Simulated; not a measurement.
System: Cd, space group Im-3m, 1 atom in the cell, bcc type.

```xyz
1
Lattice="-1.7680 1.7680 1.7680 1.7680 -1.7680 1.7680 1.7680 1.7680 -1.7680" Properties=species:S:1:pos:R:3 pbc="T T T"
Cd    0.0000    0.0000    0.0000
```

Level of theory: DFT r2SCAN, scalar-relativistic, plane waves, PAW, no spin polarisation, 16×16×16 k mesh, 600 eV cutoff, Gaussian smearing of 0.05 eV.

What will the band structure and density of states look like? The path is Γ–H–N–Γ–P–H|P–N.

A metal: 2 bands cross the Fermi level along this path. Bands cross the Fermi level on Γ–H, H–N, N–Γ, Γ–P and P–N, and not on P–H. The density of states at the Fermi level is about 0.38 per eV and cell (mean within 0.25 eV).

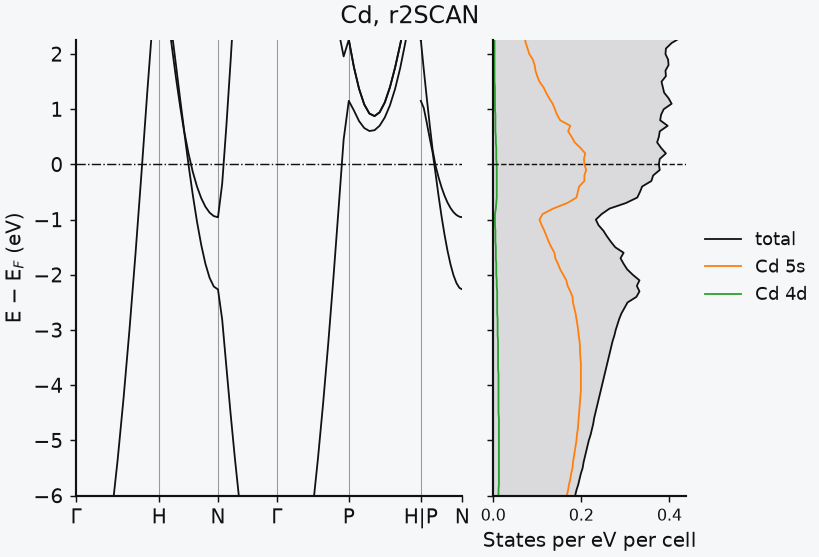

Band structure and density of states. Energies are counted from the Fermi level. The partial curves are projected on Löwdin-orthogonalised atomic shells; they sum to less than the total at higher energies, where shells without a projector contribute.

The r2SCAN single point behind this took 12 s of wall time on 2 threads (processor not recorded). The program was a development build.
